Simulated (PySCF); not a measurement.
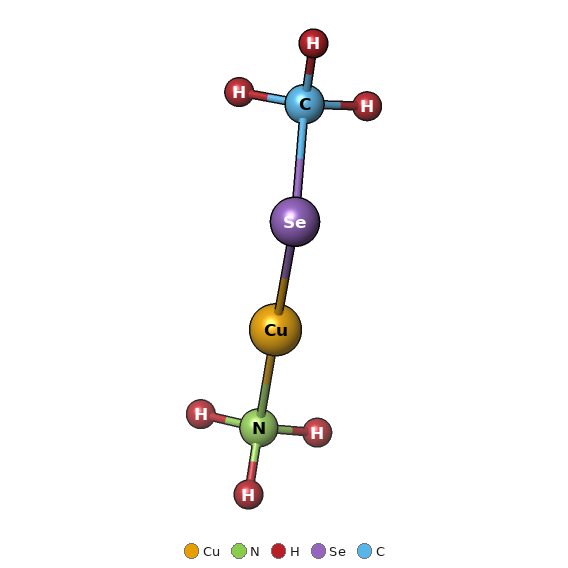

The picture shows a molecular structure as a ball-and-stick model. Every bond is drawn as one stick, whatever its order.

Charge 0, singlet. Computed geometry: PBE0-D3(BJ)/def2-SVP optimisation. No frequency run is at hand to confirm it as a minimum.

What does the picture show?

Formula CH6CuNSe. SMILES: `C[Se][Cu]<-[NH3]`. Coordination: 1 Cu linear; 1 N tetrahedral; 1 Se bent; 1 C tetrahedral.

The PBE0-D3(BJ)/def2-SVP geometry optimisation behind this (10 atoms in its input) needed 1.8 min of wall time on one thread of Intel Xeon at 2.5 GHz, with a peak memory of 0.47 GiB. The host was shared with other jobs.
